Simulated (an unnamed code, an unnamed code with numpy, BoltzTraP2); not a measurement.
## KLiH2 (invented, CuAu-ordered zincblende type): Seebeck coefficient, 900 K against p-type doping, fitted and tested on a withheld row

System: KLiH2 (invented, CuAu-ordered zincblende type), 1 Li, 1 K and 2 H in the cell, space group P-4m2. Cell as run: a = 4.077, b = 4.077, c = 3.753 Å, angles 90.0, 90.0, 90.0°, 4 atoms. From the study “Band extrema and thermoelectric coefficients of KLiH2 (invented, CuAu-ordered zincblende type)”.

Method: DFT PBEsol, scalar-relativistic, plane waves, PAW (unnamed code). Settings shared by all rows: cutoff 420 eV. Semilocal functionals usually give gaps that are too small, and light masses that are too light along with them. The structure was built on a prototype and is not known to exist; its stability against other structures was not tested.

Boltzmann transport in rigid bands with a constant relaxation time, without phonon drag. Mean of the diagonal.

Computed values, one withheld:

```csv
p-type doping (cm⁻³),"Seebeck coefficient, 900 K (μV/K)"
1.000e17,384.9
1.000e18,665.3
3.000e18,583.2
1.000e19,481.1
3.000e19,?
1.000e20,285.5
3.000e20,196.3
1.000e21,107.8
```

What Seebeck coefficient, 900 K should the row at p-type doping = 3.000e19 cm⁻³ hold? Fit a suitable law to the other rows.

**Law.** For a non-degenerate semiconductor the Seebeck coefficient moves by (k/e) ln 10 = 198 μV/K for each decade of carriers, a straight line in log10 n. Only rows with |S| over 200 μV/K (a picked bound, near the onset of degeneracy) and past any maximum of |S| are used. In symbols, S = c0 + c1 log10 n, with Seebeck coefficient, 900 K in μV/K.

**Fit.** Least squares on 3 rows: the means are 19.159 for log10 n and 449.933 for the value; the sums about the means are Sxx = 1.19769 and Sxy = -234.132. So c1 = Sxy/Sxx = -195.487 and c0 = 449.933 − c1 × 19.159 = 4195.26.

```csv
p-type doping (cm⁻³),log10 n,computed,fit,computed − fit
3.000e18,18.477,583.2,583.25,-0.05
1.000e19,19,481.1,481.01,0.09
1.000e20,20,285.5,285.52,-0.02
```

The slope is -195 μV/K a decade, 99 % of the non-degenerate 198.

**Prediction.** At p-type doping = 3.000e19 cm⁻³, log10 n = 19.477, so the law predicts 387.76 μV/K. The computed value is 387.2 μV/K, 0.56 below the prediction (0.1 % of it). The row lies between fitted rows, so this is an interpolation.

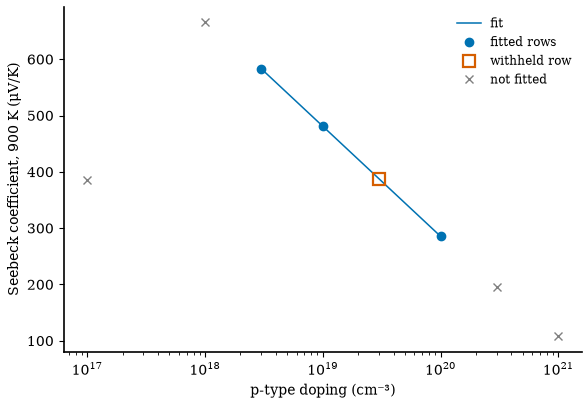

The rows, the fitted law and the withheld row.

Measured cost of this study's runs, whether or not they are used above (unnamed code, PBEsol, KLiH2, 4 atoms, cutoff 420 eV), all on 2 threads of AMD EPYC 7R43 (Zen 3), shared host:

| run | k-mesh | dense mesh | runs | wall time |
| --- | --- | --- | --- | --- |
| SCF | 6×6×4 | – | 1 | 1.3 s |
| cell relaxation | 6×6×4 | – | 1 | 22 s |
| cell relaxation | 8×8×8 | – | 2 | 6.2 to 17 s each |
| SCF | 8×8×8 | – | 1 | 23 s |
| SCF, dense-mesh levels and bands, from a saved state | 8×8×8 | 14×14×16 | 1 | 12 s |
| SCF and states at listed k-points, from a saved state | 8×8×8 | – | 3 | 3.4 to 6.5 s each |

[Launcher and loader lines and one remark on files are left out of these logs.]

[Logs are printed without paths, hosts, clocks, repeated set-up lines and the standing remarks that a program may print on its own settings, such as how far it seeks lower states.]

[Hosts, paths, dates, database ids (printed as entryN), source tags and the programs' standing remarks are cut or masked in the printed files.]
